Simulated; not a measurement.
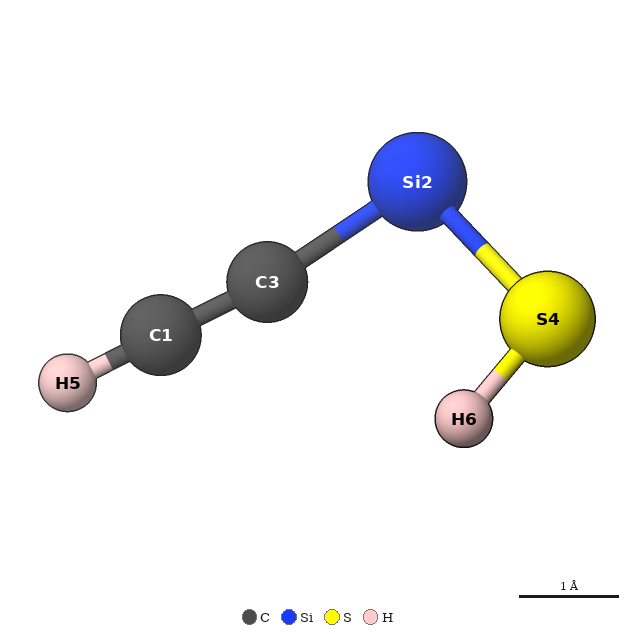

Numbered structure. Computed geometry: PBE0-D4/def2-TZVP optimisation. No frequency run is at hand to confirm it as a minimum.

Which atoms are bonded, and how long are the bonds?

```json
{"bond": "C1–C3", "length (Å)": "1.212"}
{"bond": "C1–H5", "length (Å)": "1.067"}
{"bond": "Si2–C3", "length (Å)": "1.840"}
{"bond": "Si2–S4", "length (Å)": "2.139"}
{"bond": "S4–H6", "length (Å)": "1.344"}
```

Run time: the PBE0-D4/def2-TZVP run behind this (6 atoms in its input) took 3.3 min of wall time on 2 threads of Arm Neoverse V1. The host was shared, so the time is rough. The program was a development build.
